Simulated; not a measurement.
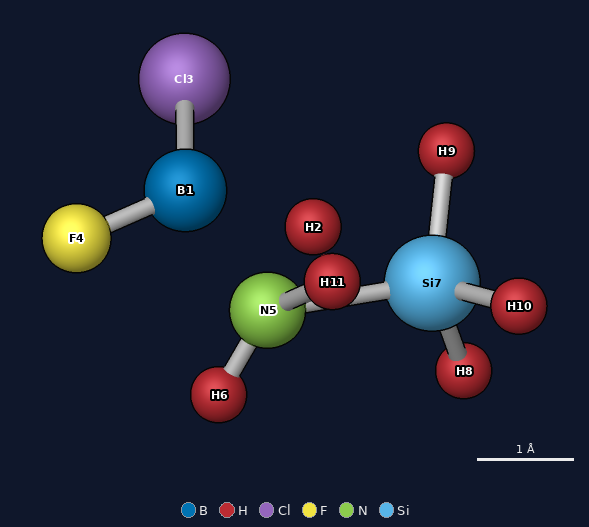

Fig. 1: The input geometry (ball-and-stick view, seen at a tilt; atoms are numbered from 1 in the order of the input).

**Run report: BSiNH$_{6}$ClF, geometry relaxation (part 1 of 2)**

- system: BSiNH$_{6}$ClF
- method: RKS PBE0-D4/def2-SVP

The input holds or restrains some coordinates. It belongs to a series of runs on one base structure; here: pulled along the bonds that form and break, towards end A. Figures and captions count atoms from 1; the log counts them from 0 in places.

## Input
```yaml
crystal:
  periodic: [false, false, false]
  atoms:
    - { symbol: B, position_ang: [0.0, 0.0, 0.0] }
    - { symbol: H, position_ang: [0.0, 0.0, 1.54] }
    - { symbol: Cl, position_ang: [1.6108, 0.0, -0.93] }
    - { symbol: F, position_ang: [-1.1431, 0.0, -0.66] }
    - { symbol: "N", position_ang: [0.3891, -1.712, 0.5833] }
    - { symbol: H, position_ang: [-0.178, -2.5344, 0.2289] }
    - { symbol: Si, position_ang: [1.7456, -1.9841, 1.7658] }
    - { symbol: H, position_ang: [2.0886, -3.4029, 1.7959] }
    - { symbol: H, position_ang: [2.9134, -1.2105, 1.3542] }
    - { symbol: H, position_ang: [1.3246, -1.5575, 3.0971] }
    - { symbol: H, position_ang: [0.199, -0.8755, 1.5631] }
basis:
  gaussian: { orbitals: def2-SVP }
hamiltonian:
  xc: pbe0
  dispersion: d4
relax:
  f_tol: 0.15
  max_steps: 25
  restrain:
    - { distance: [0, 4], at: 2.75, k: 30.0 }
    - { distance: [10, 1], at: 1.86, k: 30.0 }
    - { distance: [0, 1], at: 1.19, k: 30.0 }
    - { distance: [10, 4], at: 1.06, k: 30.0 }
```

Machine: 2 threads of Intel Xeon (Granite Rapids), 32 GiB of memory available, shared host.

Command:
```bash
dft run input.yaml --threads 2 --pin off --max-ram 3072MiB --backend cpu --events-out ev --progress --plain --runs-dir out
```

## What the program printed
```
The last accepted step is kept in [file] (removed where the run ends without a failure and the disk answers)
Engine: dft, x86_64-unknown-linux-gnu
Functional definition: PBE0
  parameter a = 0.25
  parameter kappa = 0.804
  parameter beta = 0.06672455060314922
  exchange = (1 - a)*pbe_x(kappa = kappa, mu = beta*pi^2/3) + a*exact_x
  correlation = pbe_c(beta = beta)
1142 factors; integrals over basis functions are off by at most 5.8e-4 eV
mean field evaluation 1: about -25352.0495 eV, gradient 5.1e1 eV
mean field evaluation 2: about -25337.1160 eV, gradient 9.1e1 eV
mean field evaluation 4: about -25357.0937 eV, gradient 5.5e0 eV
mean field evaluation 8: about -25357.1927 eV, gradient 1.7e-1 eV
mean field evaluation 16: about -25357.1928 eV, gradient 3.8e-5 eV
mean field -25357.19280949 eV, -931.8596480260 hartree, gradient 3.8e-5 eV, S^2 0.000000; 0 other end points of the search recorded, 0 dependent functions left out
the calculation of the forces begins
reference -25357.19283661 eV, -931.8596490227 hartree; 29, 29 occupied and 79, 79 virtual orbitals, 1142 factors
relax step   1: F+E_penalty+E_count = -25357.41789045 eV  Δ(F+E_penalty+E_count) = +0.000e0 eV  max|allowed force component| = 4.348e0 eV/Å  E_restraint = 28.74519542 eV  max|allowed force component, restraints' pulls added| = 3.531e1 eV/Å  Δτ_max = 0.0000 Å  (27 SCF iters, accepted)
  distance B 0 - N 4 = 1.8500 Å
  distance H 10 - H 1 = 0.8981 Å
  distance B 0 - H 1 = 1.5400 Å
  distance H 10 - N 4 = 1.3023 Å
these checks for a lower state are left out or cut short: starts, cluster_reference, orbital_swaps, neighbouring_geometries, increment
1143 factors; integrals over basis functions are off by at most 1.2e-3 eV
mean field -25358.03168623 eV, -931.8904761779 hartree, gradient 1.2e-5 eV, S^2 0.000000; 0 other end points of the search recorded, 0 dependent functions left out
[... from here on the field's lines of each further geometry are left out, up to the last ...]
relax step   2: F+E_penalty+E_count = -25358.25918719 eV  Δ(F+E_penalty+E_count) = -8.413e-1 eV  max|allowed force component| = 2.937e0 eV/Å  E_restraint = 13.70743584 eV  max|allowed force component, restraints' pulls added| = 2.352e1 eV/Å  Δτ_max = 0.1948 Å  (35 SCF iters, accepted)
relax step   3: F+E_penalty+E_count = -25359.04123408 eV  Δ(F+E_penalty+E_count) = -7.820e-1 eV  max|allowed force component| = 2.791e0 eV/Å  E_restraint = 3.64834246 eV  max|allowed force component, restraints' pulls added| = 9.444e0 eV/Å  Δτ_max = 0.1947 Å  (35 SCF iters, accepted)
relax step   4: F+E_penalty+E_count = -25359.76942981 eV  Δ(F+E_penalty+E_count) = -7.282e-1 eV  max|allowed force component| = 2.547e0 eV/Å  E_restraint = 0.24725950 eV  max|allowed force component, restraints' pulls added| = 2.904e0 eV/Å  Δτ_max = 0.1947 Å  (29 SCF iters, accepted)
relax step   5: F+E_penalty+E_count = -25360.60201384 eV  Δ(F+E_penalty+E_count) = -8.326e-1 eV  max|allowed force component| = 2.510e0 eV/Å  E_restraint = 0.05578231 eV  max|allowed force component, restraints' pulls added| = 1.628e0 eV/Å  Δτ_max = 0.1992 Å  (28 SCF iters, accepted)
relax step   6: F+E_penalty+E_count = -25360.86829619 eV  Δ(F+E_penalty+E_count) = -2.663e-1 eV  max|allowed force component| = 1.631e0 eV/Å  E_restraint = 0.02325563 eV  max|allowed force component, restraints' pulls added| = 1.114e0 eV/Å  Δτ_max = 0.2000 Å  (28 SCF iters, accepted)
relax step   7: F+E_penalty+E_count = -25361.01820084 eV  Δ(F+E_penalty+E_count) = -1.499e-1 eV  max|allowed force component| = 1.236e0 eV/Å  E_restraint = 0.01284530 eV  max|allowed force component, restraints' pulls added| = 7.873e-1 eV/Å  Δτ_max = 0.2000 Å  (27 SCF iters, accepted)
relax step   8: F+E_penalty+E_count = -25361.09940510 eV  Δ(F+E_penalty+E_count) = -8.120e-2 eV  max|allowed force component| = 9.413e-1 eV/Å  E_restraint = 0.01583293 eV  max|allowed force component, restraints' pulls added| = 2.061e-1 eV/Å  Δτ_max = 0.2000 Å  (28 SCF iters, accepted)
relax step   9: F+E_penalty+E_count = -25361.11390940 eV  Δ(F+E_penalty+E_count) = -1.450e-2 eV  max|allowed force component| = 9.233e-1 eV/Å  E_restraint = 0.01504638 eV  max|allowed force component, restraints' pulls added| = 1.135e-1 eV/Å  Δτ_max = 0.1381 Å  (27 SCF iters, accepted)
relax step  10: F+E_penalty+E_count = -25361.11795141 eV  Δ(F+E_penalty+E_count) = -4.042e-3 eV  max|allowed force component| = 9.768e-1 eV/Å  E_restraint = 0.01863711 eV  max|allowed force component, restraints' pulls added| = 5.738e-1 eV/Å  Δτ_max = 0.1979 Å  (27 SCF iters, accepted)
relax step  11: F+E_penalty+E_count = -25361.09070737 eV  Δ(F+E_penalty+E_count) = +2.724e-2 eV  max|allowed force component| = 1.139e0 eV/Å  E_restraint = 0.01637869 eV  max|allowed force component, restraints' pulls added| = 1.033e0 eV/Å  Δτ_max = 0.1117 Å  (29 SCF iters, rejected (line search))
relax step  12: F+E_penalty+E_count = -25361.13702523 eV  Δ(F+E_penalty+E_count) = -1.907e-2 eV  max|allowed force component| = 9.127e-1 eV/Å  E_restraint = 0.01498167 eV  max|allowed force component, restraints' pulls added| = 1.745e-1 eV/Å  Δτ_max = 0.0551 Å  (30 SCF iters, accepted)
relax step  13: F+E_penalty+E_count = -25361.14640851 eV  Δ(F+E_penalty+E_count) = -9.383e-3 eV  max|allowed force component| = 8.764e-1 eV/Å  E_restraint = 0.01490964 eV  max|allowed force component, restraints' pulls added| = 1.793e-1 eV/Å  Δτ_max = 0.1000 Å  (30 SCF iters, accepted)
the calculation of the forces begins
reference -25360.96301834 eV, -931.9982006458 hartree; 29, 29 occupied and 79, 79 virtual orbitals, 1142 factors
relax step  14: F+E_penalty+E_count = -25361.15245893 eV  Δ(F+E_penalty+E_count) = -6.050e-3 eV  max|allowed force component| = 8.950e-1 eV/Å  E_restraint = 0.01458797 eV  max|allowed force component, restraints' pulls added| = 1.293e-1 eV/Å  Δτ_max = 0.1159 Å  (29 SCF iters, accepted)
```

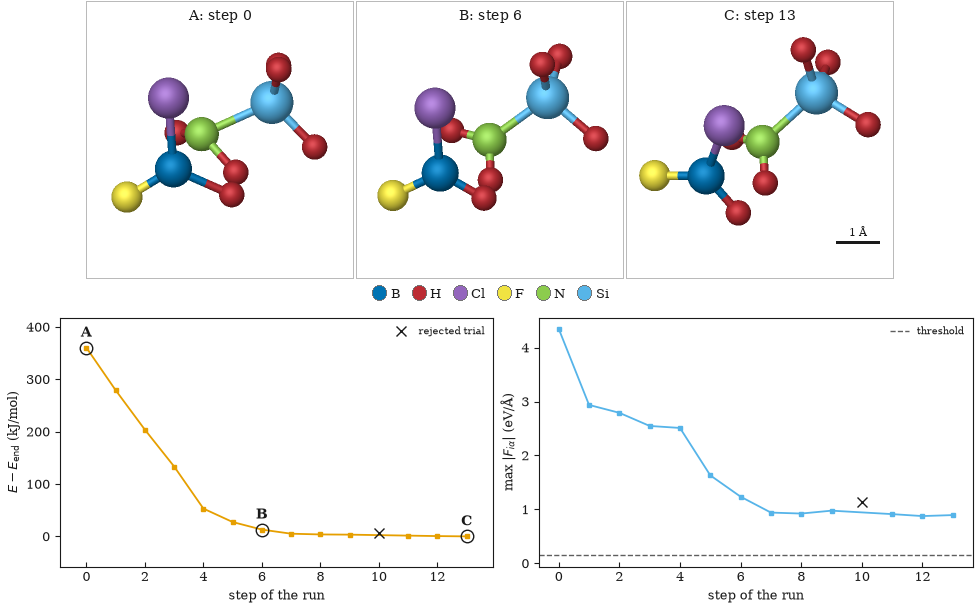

Fig. 2: Frames of the restrained relaxation (ball-and-stick view, seen at a tilt) above the curves, on which the letters mark them (the first geometry is step 0 here and step 1 in the log).

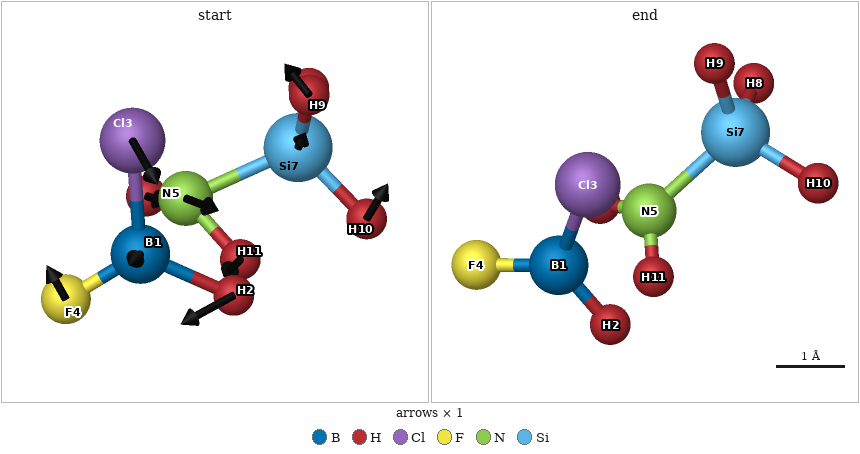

Fig. 3: Before (left) and after (right) the restrained relaxation, at one scale (ball-and-stick view, seen at a tilt). The black arrows give the displacements, at true length. The atom that moves furthest after the best rigid fit is Cl3 (1.07 Å). Largest moves by element: Cl 1.07 Å, H 0.97 Å, N 0.65 Å, F 0.60 Å, B 0.43 Å, Si 0.31 Å. Among the contacts that change: B1–H2 1.540 → 1.197 Å, N5–H11 1.302 → 1.033 Å, B1–Cl3 1.860 → 1.751 Å, N5–Si7 1.820 → 1.741 Å. New bonds form: B1–H2 (1.54 → 1.20 Å). Among the angles that change: Si7–N5–H11 73.5° → 122.3°, H6–N5–H11 132.2° → 112.4°, N5–Si7–H9 109.5° → 113.3°. Over 13 geometry steps the energy falls by 360.3 kJ/mol. The largest force component goes from 4.3 to 0.89 eV/Å. The line search rejected the trial step at point 10 (counted from 0) and went back. (Atoms are counted from 1 in the order of the input.)

```
  distance B 0 - N 4 = 2.7406 Å
  distance H 10 - H 1 = 1.8714 Å
  distance B 0 - H 1 = 1.1966 Å
  distance H 10 - N 4 = 1.0333 Å
1142 factors; integrals over basis functions are off by at most 9.5e-4 eV
mean field -25360.96298994 eV, -931.9981996022 hartree, gradient 1.3e-5 eV, S^2 0.000000; 1 other end points of the search recorded, 0 dependent functions left out
the calculation of the forces begins
reference -25360.96301834 eV, -931.9982006458 hartree; 29, 29 occupied and 79, 79 virtual orbitals, 1142 factors
Total energy: -25361.15248733 eV, -932.0051635028 hartree
Atom 0 at    -0.077303     0.386253    -0.162253 Å, force     0.237487    -0.181022     0.079696 eV/Å
Atom 1 at    -0.576498     0.496049     0.919649 Å, force    -0.138211     0.322893     0.056331 eV/Å
Atom 2 at     1.536136     0.994822    -0.468400 Å, force    -0.019421    -0.009224     0.022984 eV/Å
Atom 3 at    -0.781411    -0.084122    -1.164468 Å, force    -0.088435    -0.063483    -0.129332 eV/Å
Atom 4 at     0.315738    -1.980378     1.162768 Å, force    -0.484534     0.749058     0.149479 eV/Å
Atom 5 at    -0.167657    -2.672157     0.602892 Å, force    -0.014658     0.023795     0.005138 eV/Å
Atom 6 at     1.906685    -2.235976     1.820796 Å, force    -0.077049     0.094659     0.005198 eV/Å
Atom 7 at     2.139886    -3.697834     2.027580 Å, force    -0.005953    -0.005365    -0.004146 eV/Å
Atom 8 at     2.999184    -1.714094     0.943878 Å, force     0.013260    -0.027106    -0.016941 eV/Å
Atom 9 at     1.977900    -1.514384     3.126801 Å, force     0.010455    -0.009221    -0.006313 eV/Å
Atom 10 at    -0.322659    -1.255078     1.529057 Å, force     0.567060    -0.894983    -0.162094 eV/Å
Dipole moment:    -0.233602    -0.158344     0.169651 e Å
```

## Trajectory as extended XYZ (Å, eV, eV/Å), 14 frames, from step=1 to step=14
```
11
Properties=species:S:1:pos:R:3:forces:R:3 step=1 energy=-25357.41789
B     0.0000    0.0000    0.0000    2.6469  -4.3211   0.9138
H     0.0000    0.0000    1.5400   -0.6158   4.3483  -1.0179
Cl    1.6108    0.0000   -0.9300   -0.8474   2.0463  -0.0005
F    -1.1431    0.0000   -0.6600   -0.0054   0.7409   0.6207
N     0.3891   -1.7120    0.5833   -0.4666  -0.5956   1.0797
H    -0.1780   -2.5344    0.2289    0.5995   1.0445   0.9801
Si    1.7456   -1.9841    1.7658    0.1121  -0.6707  -1.5858
H     2.0886   -3.4029    1.7959    0.0022  -0.6180   0.0663
H     2.9134   -1.2105    1.3542    0.4317   0.3158  -0.0452
H     1.3246   -1.5575    3.0971   -0.1886   0.2197   0.6485
H     0.1990   -0.8755    1.5631   -1.6688  -2.5100  -1.6595
```

The PBE0-D4/def2-SVP relaxation behind this (11 atoms in its input) took 28 s of wall time on 2 threads of Intel Xeon 6975P-C (Granite Rapids). The machine was shared, so the time is rough. The program was a development build.
